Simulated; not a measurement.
# Pb_B in BN: formation energy and charge states

Pb on a B site (Pb_B) in BN (P6₃mc), in a supercell of 128 atoms, by r²SCAN. Formation energies are given with chemical potentials of the pure elements. For B that is the B-rich limit. Other conditions shift all charge states alike, by an amount that depends on the compounds of Pb too. Each straight piece belongs to one charge state, whose charge is the slope; dots mark the transition levels.

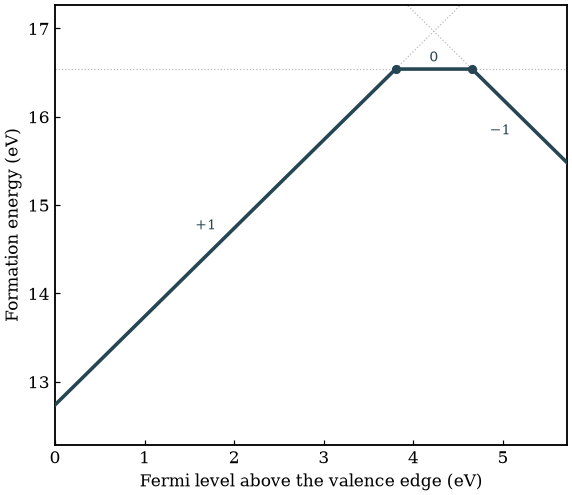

## Questions

1. Where is the level ε(+1/0)?
2. Does it act as a donor or an acceptor when the Fermi level is in the middle of the gap?

## Answers

1. 3.80 eV above the valence edge, which is 1.92 eV below the conduction edge.
2. As a donor: it is positively charged.

Charge states from +1 to −1 were run. Charged states carry corrections for the periodic images and the potential's zero, of up to 0.77 eV. The gap is 5.72 eV in r²SCAN, as a rule still less than the measured one. Pb is taken from the pure element. If one of its compounds is more stable under these conditions, the defect costs more, by the same amount in every charge state.

Values given without a source come from calculations.

Measured cost of this study's runs, whether or not they are used above, all on 4 threads of Arm Neoverse V1, shared host:

| run | level | formula | atoms | charge | k-mesh | cutoff | runs | wall time |
| --- | --- | --- | --- | --- | --- | --- | --- | --- |
| relaxation of atoms | r2SCAN | B63PbN64 | 128 | -1 | 1×1×1 | 500 eV | 1 | 5 min |
| relaxation of atoms | r2SCAN, spin-polarised | B63PbN64 | 128 | 0 | 1×1×1 | 500 eV | 1 | 11 min |
| relaxation of atoms | r2SCAN | B63PbN64 | 128 | +1 | 1×1×1 | 500 eV | 1 | 4.4 min |
| relaxation of atoms | r2SCAN, spin-polarised | B63PbN64 | 128 | +1 | 1×1×1 | 500 eV | 1 | 11 min |
| relaxation of atoms | r2SCAN | BN | 16 | 0 | 2×2×2 | 500 eV | 1 | 5.2 s |
| SCF and bands | r2SCAN | BN | 4 | 0 | 12×12×7 | 500 eV | 2 | 5.3 to 5.7 s each |
| SCF, from a saved state | r2SCAN | B63PbN64 | 128 | -1 | 2×2×2 | 500 eV | 1 | 3.8 min |
| SCF, from a saved state | r2SCAN, spin-polarised | B63PbN64 | 128 | 0 | 2×2×2 | 500 eV | 3 | 8.4 to 9.1 min each |
| SCF and fields at the nuclei, from a saved state | r2SCAN, spin-polarised | B63PbN64 | 128 | 0 | 2×2×2 | 500 eV | 1 | 8.3 min |
| SCF, from a saved state | r2SCAN | B63PbN64 | 128 | +1 | 2×2×2 | 500 eV | 1 | 4 min |
| SCF and fields at the nuclei, from a saved state | r2SCAN, spin-polarised | B63PbN64 | 128 | +1 | 2×2×2 | 500 eV | 1 | 12 min |
| SCF | r2SCAN | BN | 16 | 0 | 4×4×4 | 500 eV | 1 | 5.8 s |
| place-levels (post-processing) | r2SCAN | B63PbN64 | 128 | 0 | – | – | 1 | 0.69 s |

Each time is that of one step. Some steps read the files of earlier runs, which need not all be listed here.
